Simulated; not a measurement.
# BaH2 (model cell, started as rutile): phonon inputs changed, part 2 of 3

Wanted: the effect of changed and faulty phonon settings on BaH2 (model cell, started as rutile).

DFT PBEsol, scalar-relativistic, plane waves, PAW.

So far, lowest optical zone-centre mode (cm⁻¹): step 2 (the dispersion) -187.

The structure was built from a prototype and need not be the compound's stable phase.

## 3. Test: spin polarisation on

The change under test: spin polarisation on. A non-magnetic cell should fall back to the same result. Against the base run the input also has no Raman tensors, no q mesh and Gaussian smearing of 0.05 eV.

input.yaml

```yaml
crystal:
  lattice:
    - [5.7680838201, 0.0, 0.0]
    - [0.0, 5.7680838201, 0.0]
    - [0.0, 0.0, 4.3488321063]
  atoms:
    - { symbol: Ba, position: [0.0, 0.0, 0.0], spin: 1.0 }
    - { symbol: Ba, position: [0.5, 0.5, 0.5] }
    - { symbol: H, position: [0.318651767, 0.318651767, 0.0] }
    - { symbol: H, position: [0.681348233, 0.681348233, 0.0] }
    - { symbol: H, position: [0.818651767, 0.181348233, 0.5] }
    - { symbol: H, position: [0.181348233, 0.818651767, 0.5] }
kpoints:
  mp_grid: { grid: [4, 4, 6] }
hamiltonian:
  xc: pbesol
scf:
  occupations: { method: gaussian, width: 0.05 }
output:
  eigenvalues: true
  populations: true
magnetization:
  spin_polarized: true
phonons:
  method: dfpt
  dielectric: true
  rigid_motions: translations
```

Launch:

```console
dft run input.yaml --threads 8 --pin off --max-ram 14336MiB --backend cpu --events-out ev --progress --plain --runs-dir out
```

Numbers of over 12 decimals in the logs are rounded to 6 here.

Log:

```text
[...]
Crystal: 6 atoms, lattice volume = 144.689 Å³
Basis set: ecut = 420 eV, 2835 PW (Γ), exchange–correlation on 80×80×60 points (8 copies of the dense FFT grid, shifted against one another)
Bands: 19, of which v1, the nominal top of the filled ones, is band 12 counted from 1 (11 counted from 0)
Symmetry: 8 space group operations
[...]
k-points: 28 of 96
[...]
Starting moments: Σ|m| = 1 μB on 1 of 6 sites
[...]
SCF 1 converged in 12 iterations: F = -11789.777288 eV  dr2 = 1.68e-10
[...]
Bands: 18, of which v1, the nominal top of the filled ones, is band 12 counted from 1 (11 counted from 0)
Symmetry: 16 space group operations
k-points: 52 of 96 (irreducible under 1 space group operation, time reversal used)
[...]
Stability of the state it starts from, as read at its close in the collinear treatment: not read negative (Ritz values of 1 − χ₀K, real part plus size of imaginary part, from 0.74 to 0.97, by its mixing steps under the symmetry group of the SCF that read it); its run was given moments
iter 1 solved again at ethr=7.76e-8 eV; its pass at ethr=3.10e-3 eV (dr2=1.86e-5 eV) is discarded
SCF iter   1: F=—  HF=-11789.777288 eV  |F-HF|=—  |Δ(HF+E_count)|=         —  Δρ=1.34e-7 (↑1.34e-7 ↓1.34e-7)  dr2=1.90e-10  dr2_m=0.00e0  M=0.000 μB ∫|m|=0.000 μB  β_m=0.30  ethr=7.76e-8  ⟨swp⟩=3.1  Hψ=9081  notcnv=0
eigensolver tolerance schedule: the retry pair's looser diagonalisation over-reported the residual by 97939.37 of it (diagonalisation noise at an unbounded share of the residual, at the tolerance the schedule requests for it); recorded, not acted on — ethr = c·dr2/N_el stays at c = 1.0e-1
[...]
spin=Collinear: Resta preconditioning applied to the charge; magnetization (m = ρ↑ − ρ↓) channel mixes plain (no charge-response kernel on spin).
SCF iter   2: F=—  HF=-11789.777288 eV  |F-HF|=—  |Δ(HF+E_count)|=   9.68e-8  Δρ=1.07e-7 (↑1.07e-7 ↓1.07e-7)  dr2=1.02e-10  dr2_m=0.00e0  M=0.000 μB ∫|m|=0.000 μB  β_m=0.49  ethr=1.00e-12  ⟨swp⟩=3.6  Hψ=2200  notcnv=0
SCF iter   3: F=-11789.777288 eV  HF=-11789.777288 eV  |F-HF|=4.55e-11  |Δ(HF+E_count)|=  9.64e-11  Δρ=5.17e-8 (↑5.17e-8 ↓5.17e-8)  dr2=3.81e-11  dr2_m=0.00e0  M=0.000 μB ∫|m|=0.000 μB  ethr=1.00e-12  ⟨swp⟩=7.3  Hψ=4725  notcnv=0
SCF 2 converged in 3 iterations: F = -11789.777288 eV  dr2 = 3.81e-11
[...]
Bands: 13, of which v1, the nominal top of the filled ones, is band 12 counted from 1 (11 counted from 0)
k-points: 24 of 288
[...]
Eigensolver: Dense (48 Hₖ)
SCF iter   1: F=—  HF=-11789.775867 eV  |F-HF|=—  |Δ(HF+E_count)|=         —  Δρ=7.35e-5 (↑7.35e-5 ↓7.35e-5)  dr2=7.45e-6  dr2_m=6.90e-23  M=0.000 μB ∫|m|=0.000 μB  β_m=0.30  ethr=1.00e-1
[...]
SCF iter   3: F=-11789.775875 eV  HF=-11789.775875 eV  |F-HF|=4.12e-8  |Δ(HF+E_count)|=   3.86e-6  Δρ=3.84e-6 (↑3.84e-6 ↓3.84e-6)  dr2=6.92e-8  dr2_m=1.09e-25  M=0.000 μB ∫|m|=0.000 μB  ethr=1.50e-8
SCF 1 converged in 3 iterations: F = -11789.775875 eV  dr2 = 6.92e-8
[...]
SCF converged after 3 iterations
Magnetization: 0.0000 μB (12.0000 up, 12.0000 down)
Absolute magnetization: 0.0000 μB (∫|ρ↑−ρ↓|)
[...]
Per-site moments (μB) at R_I (Å): [(0.0, 1.072227), (0.0, 1.072227), (0.0, 1.072227), (0.0, 1.072227), (0.0, 1.072227), (0.0, 1.072227)]
Free energy (F): -11789.777288 eV
[...]
Internal energy: -11789.777288 eV  (E = F + TS)
E sigma→0 (E₀):  -11789.777288 eV
Fermi energy:    3.866964 eV
[...]
--- Band table (eV; the first three rows and the last of 104) ---
  k-point 0 ↑: bands = [... 8 lower, 0.0850, 1.1983, 3.0387, 3.0387, 4.6941, 5.6142, 6.5165, 7.5835, ... 2 higher]
  k-point 1 ↑: bands = [... 8 lower, 0.4149, 1.4584, 2.7347, 2.7347, 4.8873, 5.8916, 6.8637, 7.1835, ... 2 higher]
  k-point 2 ↑: bands = [... 8 lower, 1.1823, 1.9082, 2.2315, 2.2315, 5.4571, 6.3760, 6.5307, 6.5307, ... 2 higher]
  k-point 51 ↓: bands = [... 8 lower, 1.7848, 1.7848, 2.2088, 2.2088, 5.4615, 5.4615, 7.1222, 7.1222, ... 2 higher]
[...]
ASR residual: 2.624e-5 → 0.000e0 eV/Å²; symmetrization residual: 2.125e-7 eV/Å²
  ASR residual per site (eV/Å²): 8.04e-6 8.04e-6 2.62e-5 2.62e-5 2.62e-5 2.62e-5
[...]
ε∞ (high-frequency dielectric tensor):
        3.418277     0.000000     0.000000
        0.000000     3.418277     0.000000
        0.000000     0.000000     3.704134
[...]
Born effective charges Z* (e; rows j = field, columns β = displacement):
    site 0:
         2.12503    0.02965    0.00000
         0.02965    2.12503    0.00000
         0.00000    0.00000    2.40548
    site 1:
         2.12503   -0.02965    0.00000
        -0.02965    2.12503    0.00000
         0.00000    0.00000    2.40548
    site 2:
        -1.06251   -0.18334    0.00000
        -0.18334   -1.06251    0.00000
         0.00000    0.00000   -1.20274
    site 3:
        -1.06251   -0.18334    0.00000
        -0.18334   -1.06251    0.00000
         0.00000    0.00000   -1.20274
    site 4:
        -1.06251    0.18334    0.00000
         0.18334   -1.06251    0.00000
         0.00000    0.00000   -1.20274
    site 5:
        -1.06251    0.18334    0.00000
         0.18334   -1.06251    0.00000
         0.00000    0.00000   -1.20274
  Z* charge neutrality: 2.881e-3 e pre-enforcement
  solved inside a basis spanned on kpoints, on 6×6×8 k-points, its susceptibility summed on 8×8×10: ε∞ is read to err by 9.7e-3, Z* by 1.1e-2 e (field_mesh: kpoints solves on kpoints); Z* is corrected for what the basis lacks
  optical modes at Γ without the LO–TO term, one row a degenerate level:
      ω (cm⁻¹)  modes    IR ((D/Å)²/amu)
       -187.34      2            75.3615
       -140.85      1             0.0000
         60.85      1             0.0000
        115.21      2             9.2966
        518.37      1             0.0000
        617.61      1           134.3798
        673.55      1             0.0000
        762.53      2           131.2413
        781.97      2             0.0000
        924.62      1             0.0000
       1028.88      1             0.0000
  optical modes at Γ + LO–TO along q̂ = [1.0000, 0.0000, 0.0000]:
      ω (cm⁻¹)  modes    IR ((D/Å)²/amu)
       -187.34      1            37.6807
       -140.85      1             0.0000
         60.85      1             0.0000
         73.08      1             0.5536
        115.21      1             4.6483
        298.27      1            15.2332
        518.37      1             0.0000
        617.61      1           134.3798
[...]
optical modes at Γ + LO–TO along q̂ = [0.0000, 1.0000, 0.0000]:
      ω (cm⁻¹)  modes    IR ((D/Å)²/amu)
[...]
1028.88      1             0.0000
  optical modes at Γ + LO–TO along q̂ = [0.0000, 0.0000, 1.0000]:
      ω (cm⁻¹)  modes    IR ((D/Å)²/amu)
       -187.34      2            75.3615
       -140.85      1             0.0000
         60.85      1             0.0000
        115.21      2             9.2966
        518.37      1             0.0000
        673.55      1             0.0000
        762.53      2           131.2413
        781.97      2             0.0000
        924.62      1             0.0000
        957.19      1           134.3798
       1028.88      1             0.0000
--- Löwdin populations: 6 sites ---
  site symbol       q [e]    m [muB]
     0     Ba      8.4653     0.0000
     1     Ba      8.4653     0.0000
     2      H      1.6679     0.0000
     3      H      1.6679     0.0000
     4      H      1.6679     0.0000
     5      H      1.6679     0.0000
  spilling = 0.016582 (of n_electrons = 24.000000)
```

Wall time 33 s (8 threads of Arm Neoverse V2, shared host); peak memory 1.3 GiB.

Numbers from this step:

* gap by spin: 1.655, 1.655 eV
* sum-rule residual before enforcement: 2.62e-5 eV/Å²
* miss of the charge sum rule: 0.002881 e
* estimated error of the dielectric tensor: 0.009731
* estimated error of the Born charges: 0.01140 e
* mean high-frequency dielectric constant: 3.514
* largest Born charge (third of the trace): 2.219 e

Without the LO-TO term. Patterns of degenerate modes are one choice out of their space. The modes at Γ (shares of kinetic energy by element, %) (negative means imaginary):

```csv
mode,frequency (cm⁻¹),symmetry,Ba %,H %
1,-187.3,Eu,12,88
2,-187.3,Eu,12,88
3,-140.8,B1g,0,100
4,0.0,acoustic,99,1
5,0.0,acoustic,99,1
6,0.0,acoustic,99,1
7,60.9,B1u,99,1
8,115.2,Eu,88,12
9,115.2,Eu,88,12
10,518.4,A2g,0,100
11,617.6,A2u,1,99
12,673.5,B1u,1,99
13,762.5,Eu,1,99
14,762.5,Eu,1,99
15,782.0,Eg,0,100
16,782.0,Eg,0,100
17,924.6,A1g,0,100
18,1028.9,B2g,0,100
```

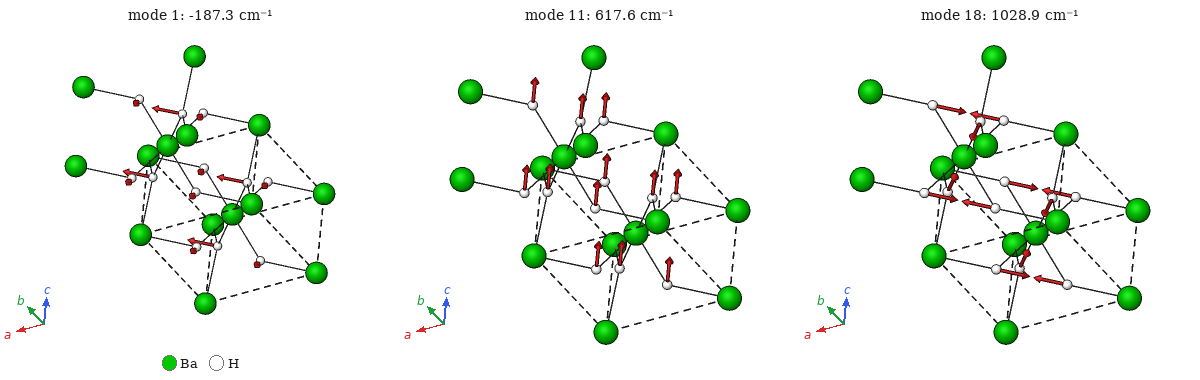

Displacement patterns of modes 1, 11 and 18 at Γ; arrows are exaggerated. 1×2×1 cells are drawn. Some periodic images of atoms are drawn too.

With spin polarisation on the modes at Γ move by less than 0.1 cm⁻¹.

The log warns of the k mesh: “the force constants stand on the 4×4×6 k-mesh, whose period is 13.55 times the interband length at k = (0.0000, 0.0000, 0.0000) (spin ↑), direct gap 1.655 eV, under 14: take them and everything formed from them as unconverged”.

(Continued in part 3 of 3.)

[Logs are printed without paths, hosts, clocks, repeated set-up lines and the standing remarks that a program may print on its own settings, such as how far it seeks lower states.]

[Hosts, paths, dates, database ids (printed as entryN), source tags and the programs' standing remarks are cut or masked in the printed files.]
